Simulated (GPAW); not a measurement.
# Charge redistribution in BeCo

BeCo (space group Pm3̄m, No. 221), a = 2.594 Å. The map shows the electron density less that of free, spherical, neutral atoms set at the same places, in a plane through a Co atom and its nearest Be neighbour. It comes from a PBE density from GPAW (a 450 eV cutoff and 9 × 9 × 9 k-points). The geometry is the one relaxed with PBE. The run is spin-polarised and started ferromagnetic. Red marks more electrons than in the free atoms, blue fewer; grey discs hide the 0.65 Å about each nucleus in or near the plane.

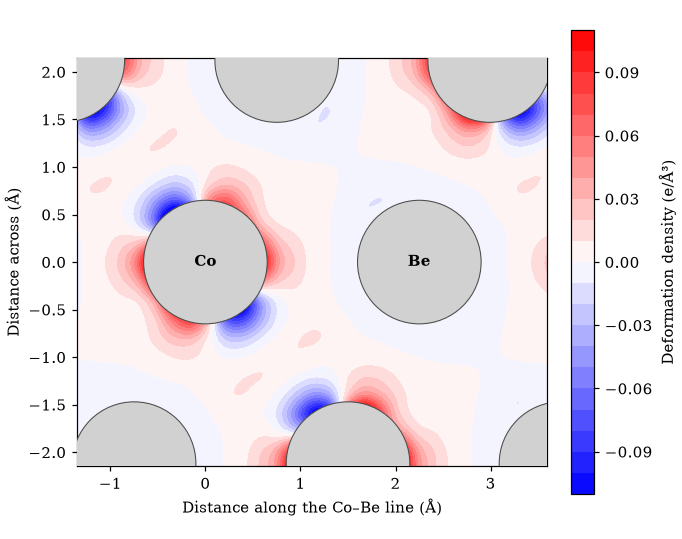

Co and Be are 2.25 Å apart. Halfway between them the deformation density is 0.004 e/Å³. In the whole cell, more than half an ångström from the nuclei, the deformation density runs from −0.218 to 0.182 e/Å³. Whether BeCo takes this structure at room conditions isn't tested here.

Unless a measurement is named, the values are calculated.

Cost of the run (GPAW, SCF and density, PBE, spin-polarised, BeCo, 2 atoms, k-mesh 9×9×9, cutoff 450 eV): 4.8 s of wall time on 4 MPI ranks of Arm Neoverse V2, shared host.
